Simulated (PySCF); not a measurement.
Atomic calculation, with input and output: Ta²⁺

Ta²⁺, configuration 1s2 2s2 2p6 3s2 3p6 3d10 4s2 4p6 4d10 4f14 5s2 5p6 5d2 6s1, multiplicity 4. Computed at this level: unrestricted r2SCANh, def2-TZVPPD with ECP60, scalar-relativistic core potential (PySCF).

## Log (extracts)
```
damping factor = 0
level_shift factor = 0
DIIS = <class 'pyscf.scf.diis.CDIIS'>
diis_start_cycle = 1
diis_space = 10
diis_damp = 0
SCF conv_tol = 1e-09
SCF conv_tol_grad = None
number electrons alpha = 7  beta = 4
XC functionals = HYB_MGGA_XC_R2SCANH
    M. Bursch, H. Neugebauer, S. Ehlert, and S. Grimme.,  J. Chem. Phys. 156, 134105 (2022)
cycle= 1 E= -55.9994751707444  delta_E= -0.00455  |g|= 0.0127  |ddm|= 0.287
cycle= 2 E= -55.9995521087918  delta_E= -7.69e-05  |g|= 0.00356  |ddm|= 0.0279
cycle= 3 E= -55.9995570455025  delta_E= -4.94e-06  |g|= 0.000437  |ddm|= 0.00867
cycle= 4 E= -55.999557140534  delta_E= -9.5e-08  |g|= 6.44e-06  |ddm|= 0.00113
cycle= 5 E= -55.9995571405696  delta_E= -3.56e-11  |g|= 5.41e-07  |ddm|= 4.39e-05
converged SCF energy = -55.9995571405696  <S^2> = 3.7517829  2S+1 = 4.0008914
```

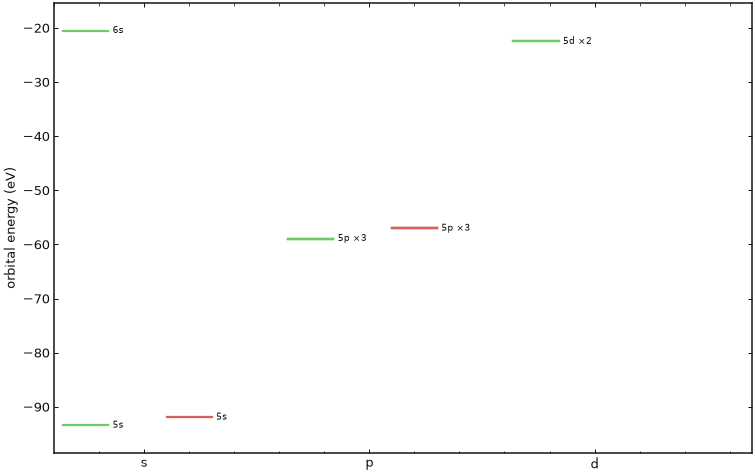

**Figure 1.** Orbital energies of the mean field, from the top down to −93.4 eV, by angular momentum, α spin at the left of each column and β at the right; ×n counts the orbitals under one label. The highest filled orbital is 6s α at −20.5 eV, the lowest empty one d α at −19.8 eV.

## Input
```python
from pyscf import gto, scf, dft, mp, cc
mol = gto.M(atom="Ta 0 0 0", charge=2, spin=3, symmetry="D2h",
            basis="def2-TZVPPD",
            ecp="def2-TZVPPD")
mf = dft.UKS(mol, xc="HYB_MGGA_XC_R2SCANH")
mf.irrep_nelec = {'Ag': (3, 1), 'B1g': (1, 0), 'B1u': (1, 1), 'B2u': (1, 1), 'B3u': (1, 1)}
mf.kernel()
```

The script is an equivalent of what the driver set up; the driver started from orbitals of its own, so the log can be shorter than this script's would be, and it computed the properties (radii, ⟨L²⟩, response) afterwards. It held the occupations shell by shell, which the script's counts by irreducible representation don't always enforce.

## Key numbers

- outcome: converged
- total energy (valence electrons, under a core potential): −55.999557 hartree
- ⟨S²⟩: 3.752
- ⟨L²⟩: 12.02
- SCF iterations: 5
- hardware: 1 CPU thread, shared host
- CPU time: 1.1 s (integrals apart)

## Notes

This is not the ground configuration of the species.
